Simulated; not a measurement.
## Electronic structure of H3InO2···H2O in real space

```xyz
9

In    1.0187    0.8397    1.2611
O    -0.3094    1.0908   -0.6786
O    -0.8055   -0.6120    0.8439
O     1.5183   -0.9124   -0.5147
H    -0.8467    0.2372   -0.0134
H     1.1031   -0.3502   -1.1880
H    -0.8539    1.8491   -0.8952
H    -1.5961   -0.6992    1.3782
H     0.7716   -1.4426   -0.1933
```

A transition-state structure; geometry: PBE0-D4/def2-TZVP; core potentials replace the inner electrons of In.

Computed with an electronic-structure code, RKS PBE0-D4/def2-TZVPP.

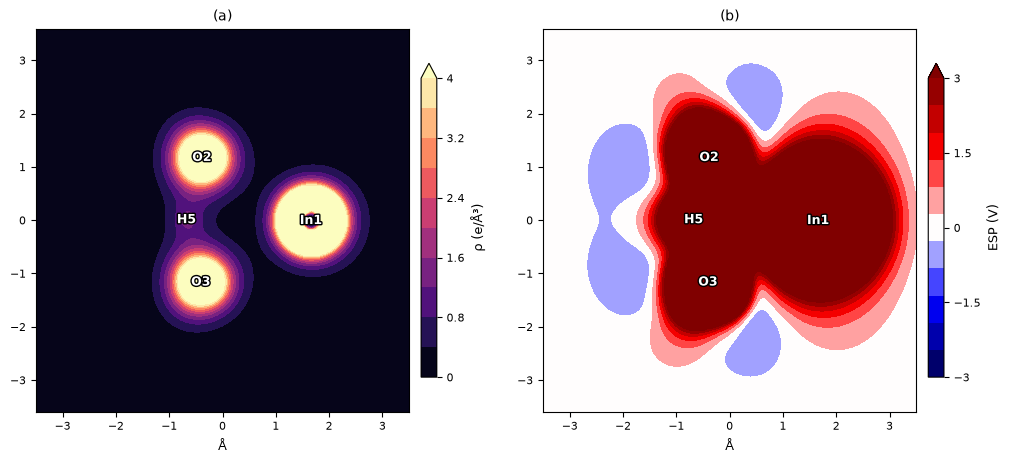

Figure 1. (a) electron density; (b) electrostatic potential on the plane of atoms O2, In1 and O3.

What does the map show?

Answer. The section cuts through In, O and H sites. In–O (2.36 Å): the density is about 0.33 e/Å³ at the midpoint. Outside the dense part of the complex the potential is most negative (−0.8 V) near O2 and O3.

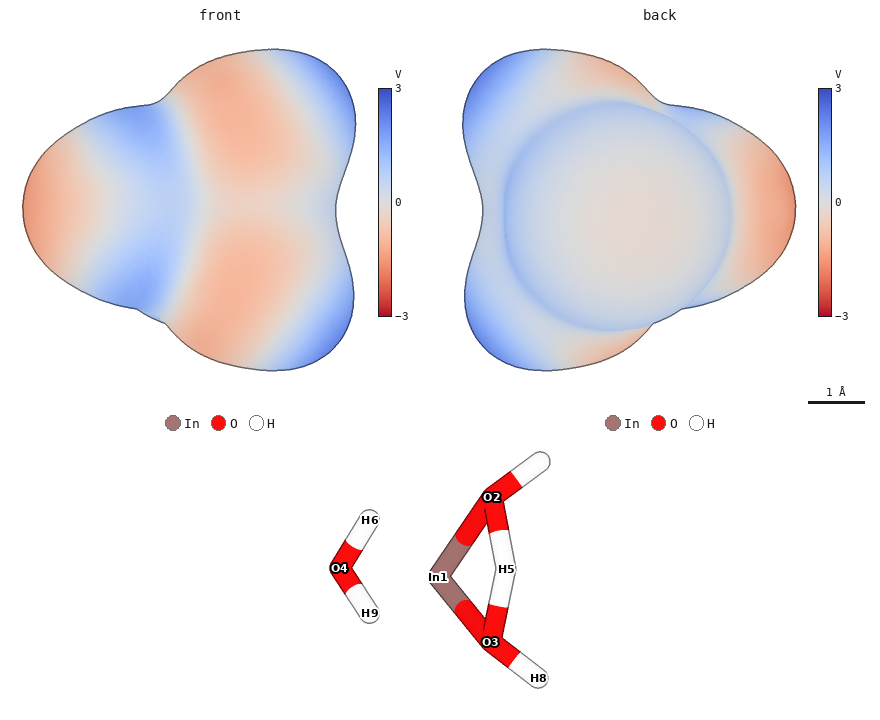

Figure 2. The electrostatic potential painted on the density surface at 0.002 e/bohr³, seen from the front and from behind; red is negative and blue positive. The bare structure is drawn below in the same view.

Describe the electrostatic potential map.

Answer. The most negative region (about −1.4 V) lies over O4, the most positive (about +2.1 V) over H7 and H8. O4 is a likely acceptor of a hydrogen bond.

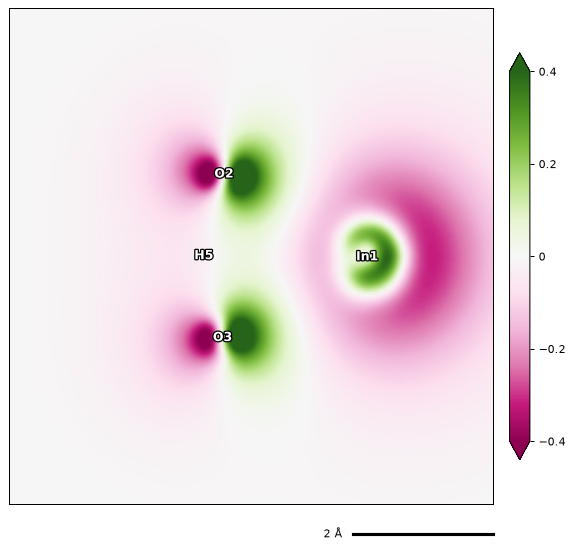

Figure 3. One frontier orbital on the plane of atoms O2, In1 and O3 (values in Å⁻³ᐟ²; the overall sign is arbitrary).

Which orbital is it: HOMO or LUMO?

Answer. The HOMO, at −6.59 eV. By Hirshfeld shares it lies mainly on In1 (about 75 %), O2 (about 10 %) and O3 (about 10 %).

The PBE0-D4/def2-TZVPP run behind this (9 atoms in its input) needed 2.2 s (wall time) on 4 threads of Arm Neoverse V2. Command: `dft run in.yaml --threads 4 --pin off --events-out ev --progress --plain --max-ram 9574MiB`. The host was shared with other jobs. The program was a development build.
